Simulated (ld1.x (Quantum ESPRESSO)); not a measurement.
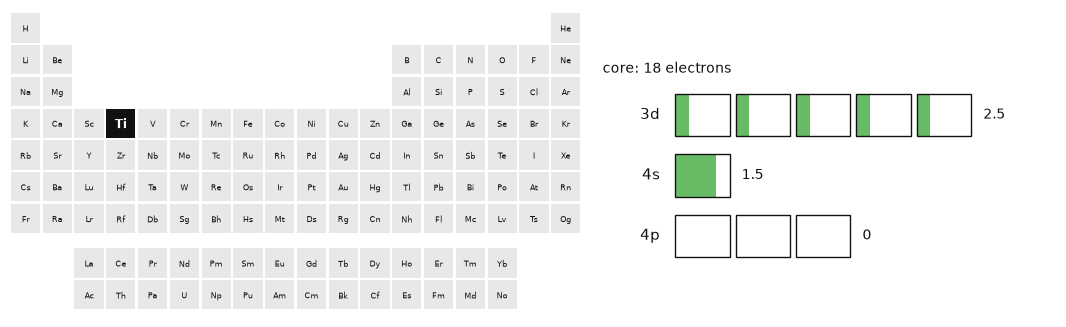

Left, the place of titanium in the periodic table; right, the valence shells of the reference configuration: a box for each of the 2l + 1 orbitals, shaded by the share of the shell that is filled, with the electron count at the right.

**Pseudopotential generation: Ti (part 1 of 2)**

Titanium (Ti, Z = 22), core [Ar], reference valence 3d2.5 4s1.5 4p0, valence charge 4. Computed at this level: ultrasoft potential, LDA (PZ), scalar-relativistic, made with ld1.x (Quantum ESPRESSO) 7.5.

**Input**
```
 &input
   title='Ti', zed=22., rel=1, dft='PZ', iswitch=3,
   config='[Ar] 3d2.5 4s1.5 4p0',
   nld=3, rlderiv=3.25, eminld=-2.0, emaxld=5.0, deld=0.02
 /
 &inputp
   pseudotype=3, tm=.true., lloc=-1, rcloc=1.30,
   nlcc=.true., new_core_ps=.true., rcore=0.80,
   which_augfun='PSQ', rmatch_augfun_nc=.true.,
   file_pseudopw='Ti.UPF', file_wfcaegen='ae.wfc', file_wfcncgen='nc.wfc', file_beta='beta', file_chi='chi', file_wfcusgen='us.wfc'
 /
6
4S  1  0   1.50   0.00  2.70  3.00  0.0
4S  1  0   0.00   0.20  2.70  3.00  0.0
4P  2  1   0.00   0.00  2.40  2.75  0.0
4P  2  1   0.00   0.25  2.40  2.75  0.0
3D  3  2   2.50   0.00  1.25  1.45  0.0
3D  3  2   0.00   0.20  1.25  1.45  0.0
 &test
   configts(1)='3d2.5 4s1.5 4p0'
 /
```

**Input of the test run**
```
 &input
   title='Ti', zed=22., rel=1, dft='PZ', iswitch=2,
   config='[Ar] 3d2.5 4s1.5 4p0'
 /
 &test
   file_pseudo='Ti.UPF', nconf=10,
   configts(1)='3d2.5 4s1.5 4p0',
   configts(2)='3d2 4s2 4p0',
   configts(3)='3d2 4s1 4p0',
   configts(4)='3d2 4s0 4p0',
   configts(5)='3d3 4s1 4p0',
   configts(6)='3d1 4s2 4p0',
   configts(7)='3d1 4s0 4p0',
   configts(8)='3d2 4s0 4p1',
   configts(9)='3d2.5 4s1.5 4p0', lsdts(9)=1,
   configts(10)='3d2 4s2 4p0', lsdts(10)=1
 /
```

Run as:
```bash
ld1.x < Ti.in > Ti.out
```

**Log**
```
     Program LD1 v.7.5
     --------------------------- All-electron run ----------------------------

     Ti
     scalar relativistic calculation

     atomic number is 22.00
     dft =PZ   lsd =0 sic =0 latt =0  beta=0.20 tr2=1.0E-14
     Exchange-correlation= PZ
                           (   1   1   0   0   0   0   0)
     mesh =1177 r(mesh) = 100.37945 a.u. xmin = -7.00 dx = 0.01250
     1 Ry =  13.60569312 eV, c = 137.03599908

     n l     nl                  e(Ry)          e(Ha)          e(eV)
     1 0     1S 1( 2.00)      -356.7781      -178.3890     -4854.2128
     2 0     2S 1( 2.00)       -39.1953       -19.5977      -533.2798
     2 1     2P 1( 6.00)       -32.4731       -16.2366      -441.8193
     3 0     3S 1( 2.00)        -4.4367        -2.2183       -60.3641
     3 1     3P 1( 6.00)        -2.7173        -1.3587       -36.9708
     3 2     3D 1( 2.50)        -0.2262        -0.1131        -3.0782
     4 0     4S 1( 1.50)        -0.3078        -0.1539        -4.1874
     4 1     4P 1( 0.00)        -0.0980        -0.0490        -1.3331

     final scf error:  2.5E-15 reached in  29 iterations

     Etot =   -1703.419478 Ry,    -851.709739 Ha,  -23176.202673 eV

     Ekin =    1716.779945 Ry,     858.389973 Ha,   23357.981092 eV
     Encl =   -4056.333604 Ry,   -2028.166802 Ha,  -55189.230223 eV
     Eh   =     716.355127 Ry,     358.177563 Ha,    9746.508023 eV
     Exc  =     -80.220945 Ry,     -40.110473 Ha,   -1091.461565 eV

     normalization and overlap integrals

     s(1S/1S) =  1.000000  <r> =   0.0697  <r2> =    0.0065  r(max) =   0.0455
     s(2S/2S) =  1.000000  <r> =   0.3259  <r2> =    0.1256  r(max) =   0.2682
     s(2P/2P) =  1.000000  <r> =   0.2903  <r2> =    0.1040  r(max) =   0.2196
     s(3S/3S) =  1.000000  <r> =   1.0125  <r2> =    1.1854  r(max) =   0.8685
     s(3P/3P) =  1.000000  <r> =   1.0948  <r2> =    1.4178  r(max) =   0.9016
     s(3D/3D) =  1.000000  <r> =   1.7582  <r2> =    4.3453  r(max) =   0.9965
     s(4S/4S) =  1.000000  <r> =   3.6000  <r2> =   14.9944  r(max) =   2.9564
     s(4P/4P) =  1.000000  <r> =   5.0364  <r2> =   29.9145  r(max) =   3.9907

     ------------------------ End of All-electron run ------------------------

     --------------------- Generating US pseudopotential ---------------------

      Generating local potential from pseudized AE potential:
      Matching radius rcloc =   1.3000

      Local pseudo, rcloc= 1.296 Estimated cut-off energy=    14.67 Ry

      Computing core charge for nlcc:

       r > 0.81 : true rho core
      Core charge pseudized with two Bessel functions
      Integrated core pseudo-charge :   8.90
      Wfc-us  4S rcutus= 3.031  Estimated cut-off energy=     4.87 Ry
      Wfc-us  4S rcutus= 3.031  Estimated cut-off energy=     5.81 Ry
      Wfc-us  4P rcutus= 2.743  Estimated cut-off energy=     9.32 Ry
      Wfc-us  4P rcutus= 2.743  Estimated cut-off energy=     9.72 Ry
      Wfc-us  3D rcutus= 1.468  Estimated cut-off energy=    52.47 Ry
      Wfc-us  3D rcutus= 1.468  Estimated cut-off energy=    54.15 Ry

     Q pseudized with Bessel functions
     Expected ecutrho=     295.8866 due to l1=  2   l2=  2

     ------------------- End of pseudopotential generation -------------------

     --------------------------- All-electron run ----------------------------

     Ti
     scalar relativistic calculation

     atomic number is 22.00
     dft =PZ   lsd =0 sic =0 latt =0  beta=0.20 tr2=1.0E-14
     Exchange-correlation= PZ
                           (   1   1   0   0   0   0   0)
     mesh =1177 r(mesh) = 100.37945 a.u. xmin = -7.00 dx = 0.01250
     1 Ry =  13.60569312 eV, c = 137.03599908

     n l     nl                  e(Ry)          e(Ha)          e(eV)
     1 0     1S 1( 2.00)      -356.7781      -178.3890     -4854.2128
     2 0     2S 1( 2.00)       -39.1953       -19.5977      -533.2798
     2 1     2P 1( 6.00)       -32.4731       -16.2366      -441.8193
     3 0     3S 1( 2.00)        -4.4367        -2.2183       -60.3641
     3 1     3P 1( 6.00)        -2.7173        -1.3587       -36.9708
     3 2     3D 1( 2.50)        -0.2262        -0.1131        -3.0782
     4 0     4S 1( 1.50)        -0.3078        -0.1539        -4.1874
     4 1     4P 1( 0.00)        -0.0980        -0.0490        -1.3331

     final scf error:  2.5E-15 reached in  29 iterations

     Etot =   -1703.419478 Ry,    -851.709739 Ha,  -23176.202673 eV

     Ekin =    1716.779945 Ry,     858.389973 Ha,   23357.981092 eV
     Encl =   -4056.333604 Ry,   -2028.166802 Ha,  -55189.230223 eV
     Eh   =     716.355127 Ry,     358.177563 Ha,    9746.508023 eV
     Exc  =     -80.220945 Ry,     -40.110473 Ha,   -1091.461565 eV

     normalization and overlap integrals

     s(1S/1S) =  1.000000  <r> =   0.0697  <r2> =    0.0065  r(max) =   0.0455
     s(2S/2S) =  1.000000  <r> =   0.3259  <r2> =    0.1256  r(max) =   0.2682
     s(2P/2P) =  1.000000  <r> =   0.2903  <r2> =    0.1040  r(max) =   0.2196
     s(3S/3S) =  1.000000  <r> =   1.0125  <r2> =    1.1854  r(max) =   0.8685
     s(3P/3P) =  1.000000  <r> =   1.0948  <r2> =    1.4178  r(max) =   0.9016
     s(3D/3D) =  1.000000  <r> =   1.7582  <r2> =    4.3453  r(max) =   0.9965
     s(4S/4S) =  1.000000  <r> =   3.6000  <r2> =   14.9944  r(max) =   2.9564
     s(4P/4P) =  1.000000  <r> =   5.0364  <r2> =   29.9145  r(max) =   3.9907

     ------------------------ End of All-electron run ------------------------

     Computing logarithmic derivative in   3.24699
     Computing logarithmic derivative in   3.24699
     Computing the partial wave expansion
     R is outside the sphere for l=    0 j= 0.00
     R is outside the sphere for l=    0 j= 0.00
     R is outside the sphere for l=    1 j= 0.00
     R is outside the sphere for l=    1 j= 0.00
     R is outside the sphere for l=    2 j= 0.00
     R is outside the sphere for l=    2 j= 0.00

     ---------------------- Testing the pseudopotential ----------------------

     Ti
     scalar relativistic calculation

     atomic number is 22.00   valence charge is  4.00
     dft =PZ   lsd =0 sic =0 latt =0  beta=0.20 tr2=1.0E-14
     mesh =1177 r(mesh) = 100.37945 xmin = -7.00 dx = 0.01250

     n l     nl             e AE (Ry)        e PS (Ry)    De AE-PS (Ry)
     3 2     3D   1( 2.50)       -0.22624       -0.22624       -0.00000
     1 0     4S   1( 1.50)       -0.30777       -0.30777        0.00000
     2 1     4P   1( 0.00)       -0.09798       -0.09798       -0.00000

     eps = 2.2E-17  iter =  8

     Etot =   -1703.419478 Ry,    -851.709739 Ha,  -23176.202673 eV
     Etotps =   -19.387266 Ry,      -9.693633 Ha,    -263.777187 eV

     Ekin =       9.648422 Ry,       4.824211 Ha,     131.273467 eV
     Encl =     -24.401296 Ry,     -12.200648 Ha,    -331.996541 eV
     Ehrt =       6.388133 Ry,       3.194066 Ha,      86.914975 eV
     Ecxc =     -16.093868 Ry,      -8.046934 Ha,    -218.968224 eV
     (Ecc =     -12.248854 Ry,      -6.124427 Ha,    -166.654150 eV)
     Epseu=       5.071343 Ry,       2.535671 Ha,      68.999136 eV

     ---------------------- End of pseudopotential test ----------------------
```

**Output of the test run (extracts)**
```
     ---------------------- Testing the pseudopotential ----------------------

     Ti
     scalar relativistic calculation

     atomic number is 22.00   valence charge is  4.00
     dft =PZ   lsd =0 sic =0 latt =0  beta=0.20 tr2=1.0E-14
     mesh =1177 r(mesh) = 100.37945 xmin = -7.00 dx = 0.01250

     n l     nl             e AE (Ry)        e PS (Ry)    De AE-PS (Ry)
     3 2     3D   1( 2.50)       -0.22624       -0.22624       -0.00000
     1 0     4S   1( 1.50)       -0.30777       -0.30777        0.00000
     2 1     4P   1( 0.00)       -0.09798       -0.09798       -0.00000

     eps = 2.2E-17  iter =  8

     Etot =   -1703.419478 Ry,    -851.709739 Ha,  -23176.202673 eV
     Etotps =   -19.387266 Ry,      -9.693633 Ha,    -263.777187 eV

     Ekin =       9.648422 Ry,       4.824211 Ha,     131.273467 eV
     Encl =     -24.401296 Ry,     -12.200648 Ha,    -331.996541 eV
     Ehrt =       6.388133 Ry,       3.194066 Ha,      86.914975 eV
     Ecxc =     -16.093868 Ry,      -8.046934 Ha,    -218.968224 eV
     (Ecc =     -12.248854 Ry,      -6.124427 Ha,    -166.654150 eV)
     Epseu=       5.071343 Ry,       2.535671 Ha,      68.999136 eV

     ---------------------- End of pseudopotential test ----------------------

     ---------------------- Testing the pseudopotential ----------------------

     Ti
     scalar relativistic calculation

     atomic number is 22.00   valence charge is  4.00
     dft =PZ   lsd =0 sic =0 latt =0  beta=0.20 tr2=1.0E-14
     mesh =1177 r(mesh) = 100.37945 xmin = -7.00 dx = 0.01250

     n l     nl             e AE (Ry)        e PS (Ry)    De AE-PS (Ry)
     3 2     3D   1( 2.00)       -0.32801       -0.33944        0.01143  !
     1 0     4S   1( 2.00)       -0.33810       -0.33775       -0.00036
     2 1     4P   1( 0.00)       -0.11313       -0.11334        0.00022

     eps = 1.6E-15  iter = 14

     Etot =   -1703.443259 Ry,    -851.721630 Ha,  -23176.526240 eV
     Etotps =   -19.408468 Ry,      -9.704234 Ha,    -264.065658 eV
     dEtot_ae =      -0.023782 Ry
     dEtot_ps =      -0.021202 Ry,   Delta E=      -0.002580 Ry

     Ekin =       8.532137 Ry,       4.266069 Ha,     116.085642 eV
     Encl =     -23.454808 Ry,     -11.727404 Ha,    -319.118927 eV
     Ehrt =       6.093140 Ry,       3.046570 Ha,      82.901391 eV
     Ecxc =     -15.888751 Ry,      -7.944375 Ha,    -216.177469 eV
     (Ecc =     -12.248854 Ry,      -6.124427 Ha,    -166.654150 eV)
     Epseu=       5.309814 Ry,       2.654907 Ha,      72.243705 eV

     ---------------------- End of pseudopotential test ----------------------

     ---------------------- Testing the pseudopotential ----------------------

     Ti
     scalar relativistic calculation

     atomic number is 22.00   valence charge is  4.00
     dft =PZ   lsd =0 sic =0 latt =0  beta=0.20 tr2=1.0E-14
     mesh =1177 r(mesh) = 100.37945 xmin = -7.00 dx = 0.01250

     n l     nl             e AE (Ry)        e PS (Ry)    De AE-PS (Ry)
     3 2     3D   1( 2.00)       -0.85556       -0.84903       -0.00654  !
     1 0     4S   1( 1.00)       -0.77914       -0.78153        0.00239
     2 1     4P   1( 0.00)       -0.49809       -0.49918        0.00109

     eps = 6.4E-15  iter = 16

     Etot =   -1702.889395 Ry,    -851.444697 Ha,  -23168.990524 eV
     Etotps =   -18.849937 Ry,      -9.424968 Ha,    -256.466453 eV
     dEtot_ae =       0.530083 Ry
     dEtot_ps =       0.537329 Ry,   Delta E=      -0.007246 Ry

     Ekin =       8.564431 Ry,       4.282216 Ha,     116.525020 eV
     Encl =     -21.850366 Ry,     -10.925183 Ha,    -297.289370 eV
     Ehrt =       4.323218 Ry,       2.161609 Ha,      58.820383 eV
     Ecxc =     -15.583283 Ry,      -7.791642 Ha,    -212.021372 eV
     (Ecc =     -12.248854 Ry,      -6.124427 Ha,    -166.654150 eV)
     Epseu=       5.696063 Ry,       2.848032 Ha,      77.498885 eV

     ---------------------- End of pseudopotential test ----------------------

     ---------------------- Testing the pseudopotential ----------------------

     Ti
     scalar relativistic calculation

     atomic number is 22.00   valence charge is  4.00
     dft =PZ   lsd =0 sic =0 latt =0  beta=0.20 tr2=1.0E-14
     mesh =1177 r(mesh) = 100.37945 xmin = -7.00 dx = 0.01250

     n l     nl             e AE (Ry)        e PS (Ry)    De AE-PS (Ry)
     3 2     3D   1( 2.00)       -1.46451       -1.45439       -0.01011  !
     1 0     4S   1( 0.00)       -1.24472       -1.25346        0.00874  !
     2 1     4P   1( 0.00)       -0.90742       -0.91293        0.00551  !

     eps = 3.5E-15  iter = 12

     Etot =   -1701.875119 Ry,    -850.937560 Ha,  -23155.190608 eV
     Etotps =   -17.830896 Ry,      -8.915448 Ha,    -242.601696 eV
     dEtot_ae =       1.544358 Ry
     dEtot_ps =       1.556370 Ry,   Delta E=      -0.012012 Ry

     Ekin =       8.704496 Ry,       4.352248 Ha,     118.430703 eV
     Encl =     -19.554707 Ry,      -9.777354 Ha,    -266.055344 eV
     Ehrt =       2.794751 Ry,       1.397376 Ha,      38.024526 eV
     Ecxc =     -15.246956 Ry,      -7.623478 Ha,    -207.445405 eV
     (Ecc =     -12.248854 Ry,      -6.124427 Ha,    -166.654150 eV)
     Epseu=       5.471520 Ry,       2.735760 Ha,      74.443825 eV

     ---------------------- End of pseudopotential test ----------------------

     ---------------------- Testing the pseudopotential ----------------------

     Ti
     scalar relativistic calculation

     atomic number is 22.00   valence charge is  4.00
     dft =PZ   lsd =0 sic =0 latt =0  beta=0.20 tr2=1.0E-14
     mesh =1177 r(mesh) = 100.37945 xmin = -7.00 dx = 0.01250

     n l     nl             e AE (Ry)        e PS (Ry)    De AE-PS (Ry)
     3 2     3D   1( 3.00)       -0.15355       -0.13952       -0.01403  !
     1 0     4S   1( 1.00)       -0.28524       -0.29744        0.01219  !
     2 1     4P   1( 0.00)       -0.08777       -0.09346        0.00569  !

     eps = 9.3E-15  iter = 18

     Etot =   -1703.365379 Ry,    -851.682689 Ha,  -23175.466620 eV
     Etotps =   -19.307589 Ry,      -9.653794 Ha,    -262.693125 eV
     dEtot_ae =       0.054099 Ry
     dEtot_ps =       0.079677 Ry,   Delta E=      -0.025578 Ry

     Ekin =      10.001296 Ry,       5.000648 Ha,     136.074566 eV
     Encl =     -25.976078 Ry,     -12.988039 Ha,    -353.422549 eV
     Ehrt =       6.640259 Ry,       3.320129 Ha,      90.345321 eV
     Ecxc =     -16.251036 Ry,      -8.125518 Ha,    -221.106607 eV
     (Ecc =     -12.248854 Ry,      -6.124427 Ha,    -166.654150 eV)
     Epseu=       6.277971 Ry,       3.138985 Ha,      85.416145 eV

     ---------------------- End of pseudopotential test ----------------------

     ---------------------- Testing the pseudopotential ----------------------

     Ti
     scalar relativistic calculation

     atomic number is 22.00   valence charge is  4.00
     dft =PZ   lsd =0 sic =0 latt =0  beta=0.20 tr2=1.0E-14
     mesh =1177 r(mesh) = 100.37945 xmin = -7.00 dx = 0.01250

     n l     nl             e AE (Ry)        e PS (Ry)    De AE-PS (Ry)
     3 2     3D   1( 1.00)       -1.18523       -1.32883        0.14361  !
     1 0     4S   1( 2.00)       -0.89045       -0.89508        0.00463
     2 1     4P   1( 0.00)       -0.57725       -0.58830        0.01106  !

     eps = 2.9E-15  iter =  9

     Etot =   -1702.709760 Ry,    -851.354880 Ha,  -23166.546472 eV
     Etotps =   -18.617888 Ry,      -9.308944 Ha,    -253.309267 eV
     dEtot_ae =       0.709718 Ry
     dEtot_ps =       0.769378 Ry,   Delta E=      -0.059660 Ry

     Ekin =       5.497497 Ry,       2.748749 Ha,      74.797262 eV
     Encl =     -17.002563 Ry,      -8.501282 Ha,    -231.331657 eV
     Ehrt =       3.454966 Ry,       1.727483 Ha,      47.007214 eV
     Ecxc =     -14.830146 Ry,      -7.415073 Ha,    -201.774412 eV
     (Ecc =     -12.248854 Ry,      -6.124427 Ha,    -166.654150 eV)
     Epseu=       4.262357 Ry,       2.131179 Ha,      57.992327 eV

     ---------------------- End of pseudopotential test ----------------------

     ---------------------- Testing the pseudopotential ----------------------

     Ti
     scalar relativistic calculation

     atomic number is 22.00   valence charge is  4.00
     dft =PZ   lsd =0 sic =0 latt =0  beta=0.20 tr2=1.0E-14
     mesh =1177 r(mesh) = 100.37945 xmin = -7.00 dx = 0.01250

     n l     nl             e AE (Ry)        e PS (Ry)    De AE-PS (Ry)
     3 2     3D   1( 1.00)       -2.56755       -2.73335        0.16579  !
     1 0     4S   1( 0.00)       -1.93342       -1.94913        0.01571  !
     2 1     4P   1( 0.00)       -1.52076       -1.55145        0.03069  !

     eps = 5.9E-15  iter = 12

     Etot =   -1699.876720 Ry,    -849.938360 Ha,  -23128.000993 eV
     Etotps =   -15.769411 Ry,      -7.884705 Ha,    -214.553766 eV
     dEtot_ae =       3.542758 Ry
     dEtot_ps =       3.617855 Ry,   Delta E=      -0.075097 Ry

     Ekin =       5.151635 Ry,       2.575817 Ha,      70.091560 eV
     Encl =     -11.150317 Ry,      -5.575159 Ha,    -151.707792 eV
     Ehrt =       0.825646 Ry,       0.412823 Ha,      11.233489 eV
     Ecxc =     -13.923802 Ry,      -6.961901 Ha,    -189.442980 eV
     (Ecc =     -12.248854 Ry,      -6.124427 Ha,    -166.654150 eV)
     Epseu=       3.327427 Ry,       1.663714 Ha,      45.271957 eV

     ---------------------- End of pseudopotential test ----------------------

     ---------------------- Testing the pseudopotential ----------------------

     Ti
     scalar relativistic calculation

     atomic number is 22.00   valence charge is  4.00
     dft =PZ   lsd =0 sic =0 latt =0  beta=0.20 tr2=1.0E-14
     mesh =1177 r(mesh) = 100.37945 xmin = -7.00 dx = 0.01250

     n l     nl             e AE (Ry)        e PS (Ry)    De AE-PS (Ry)
     3 2     3D   1( 2.00)       -0.93596       -0.92341       -0.01255  !
     1 0     4S   1( 0.00)       -0.82825       -0.83234        0.00408
     2 1     4P   1( 1.00)       -0.54301       -0.54460        0.00159

     eps = 8.5E-15  iter = 11

     Etot =   -1702.606567 Ry,    -851.303284 Ha,  -23165.142465 eV
     Etotps =   -18.565209 Ry,      -9.282605 Ha,    -252.592540 eV
     dEtot_ae =       0.812910 Ry
     dEtot_ps =       0.822056 Ry,   Delta E=      -0.009146 Ry

     Ekin =       8.768667 Ry,       4.384333 Ha,     119.303789 eV
     Encl =     -21.701770 Ry,     -10.850885 Ha,    -295.267627 eV
     Ehrt =       4.116332 Ry,       2.058166 Ha,      56.005549 eV
     Ecxc =     -15.522112 Ry,      -7.761056 Ha,    -211.189092 eV
     (Ecc =     -12.248854 Ry,      -6.124427 Ha,    -166.654150 eV)
     Epseu=       5.773674 Ry,       2.886837 Ha,      78.554840 eV

     ---------------------- End of pseudopotential test ----------------------
```

(Continued in part 2.) Outcome of the run: generated, with a ghost state.

The run behind this took 2.6 s of wall time on one thread (processor not recorded).
